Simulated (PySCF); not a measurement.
# C5H9F3NPSi: what the fields show

```xyz
20

N     3.5900   -0.8662   -1.6720
Si    2.8922   -0.1227   -0.2860
P     2.9815    2.0824   -0.7179
C     1.0957   -0.4894    0.0224
C    -0.0792   -0.6915    0.1964
C    -1.4947   -0.9260    0.4075
C    -2.3045    0.3350    0.0793
C    -3.7853    0.0878    0.2748
F    -4.0847   -0.2794    1.5311
F    -4.2522   -0.8854   -0.5241
F    -4.5196    1.1802    0.0131
H     3.4761   -0.4399   -2.5777
H     3.5895   -1.8693   -1.7527
H     3.6517   -0.6070    0.8721
H     4.3162    2.2121   -0.3821
H     2.5648    2.4576    0.5467
H    -1.8214   -1.7519   -0.2313
H    -1.6604   -1.2112    1.4507
H    -2.1492    0.6337   -0.9592
H    -2.0117    1.1616    0.7295
```

Geometry: GFN2-xTB.

The calculation used PBE0/pcSseg-1, SCF density, gas phase, non-relativistic in PySCF.

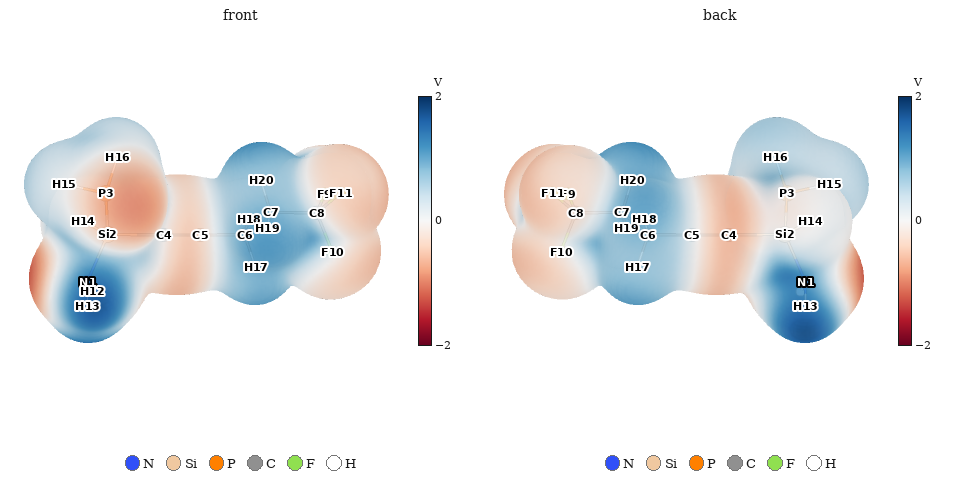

Figure 1. The molecular electrostatic potential painted on the density surface at 0.002 e/bohr³, seen from the front and from behind; red is negative and blue positive.

Which sites attract a positive test charge, and which a negative one?

A positive charge is drawn to the negative regions and a negative charge to the positive ones. The most negative region (about −1.1 V) lies over N1, the most positive (about +1.7 V) over H12 and H13. N1 is a likely acceptor of a hydrogen bond.

How polar is the molecule by this calculation?

Its dipole moment is 1.71 D.

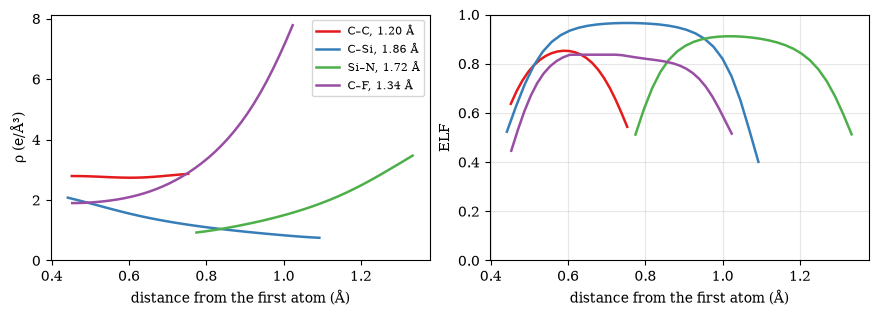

Figure 2. Total electron density and ELF along straight lines between neighbouring atoms. The curves leave out the atomic cores.

Compare the contacts.

C–C (1.20 Å): ρ is about 2.7 e/Å³ halfway; the ELF peaks at about 0.85 between the atoms: a multiple bond.
C–Si (1.86 Å): ρ is about 0.92 e/Å³ halfway; the ELF peaks at about 0.95 between the atoms (a shared electron pair).
Si–N (1.72 Å): the density is about 1.1 e/Å³ at the midpoint; the ELF peaks at about 0.90 between the atoms, as expected for a shared but strongly polarised pair.
C–F (1.34 Å): ρ at the midpoint is about 2.4 e/Å³; the ELF peaks at about 0.85 between the atoms (a polar covalent bond).

Cost: the PBE0/pcSseg-1 NMR shielding run behind this (20 atoms in its input) needed 68 s on one thread of Arm Neoverse V1, with a peak memory of 1.1 GiB. The host was shared, so the time is rough.
